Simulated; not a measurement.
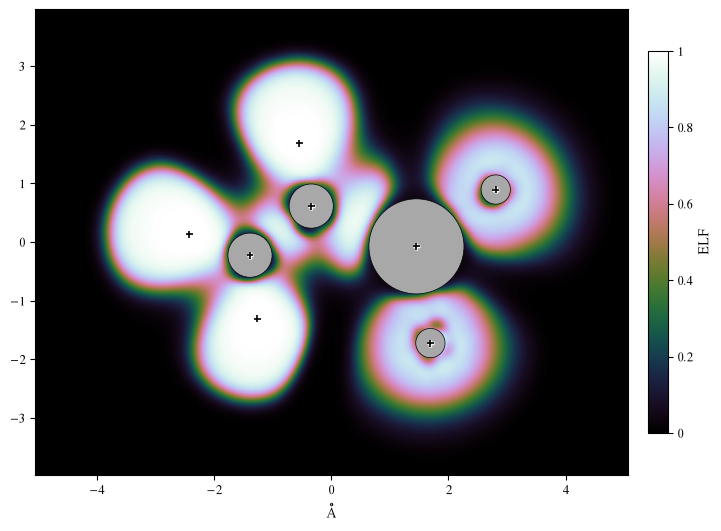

The ELF on a plane through atoms (crosses mark nuclei in the plane; grey discs cover the cores).

Level of theory: isolated molecule in a Gaussian basis; Kohn-Sham density functional theory, functional PBE0.

Candidates:
A. C₃H₂F₂N₂ (SMILES Fc1cc(F)[nH]n1)
B. ClH₆N₂Si (charge +1)
C. C₂H₃AlF₂ (SMILES C=[CH][Al]([F])[F])

Which system is this?

Answer. Candidate C: C₂H₃AlF₂ on the molecular plane, which holds C, Al, F and H. C–C (1.34 Å): the ELF peaks at about 0.95 between the atoms; a multiple bond. Al–F (1.66 Å): the ELF peaks at about 0.85 in the valence shell of F, 0.6 Å from its nucleus, and is about 0.40 at the midpoint.

Timing: 3 timed runs behind this (inputs of 8 to 10 atoms) took 3.6 to 9.9 s of wall time each, on 1 to 2 threads of Intel Xeon 6975P-C (Granite Rapids). The hosts were shared, and the program was a development build.
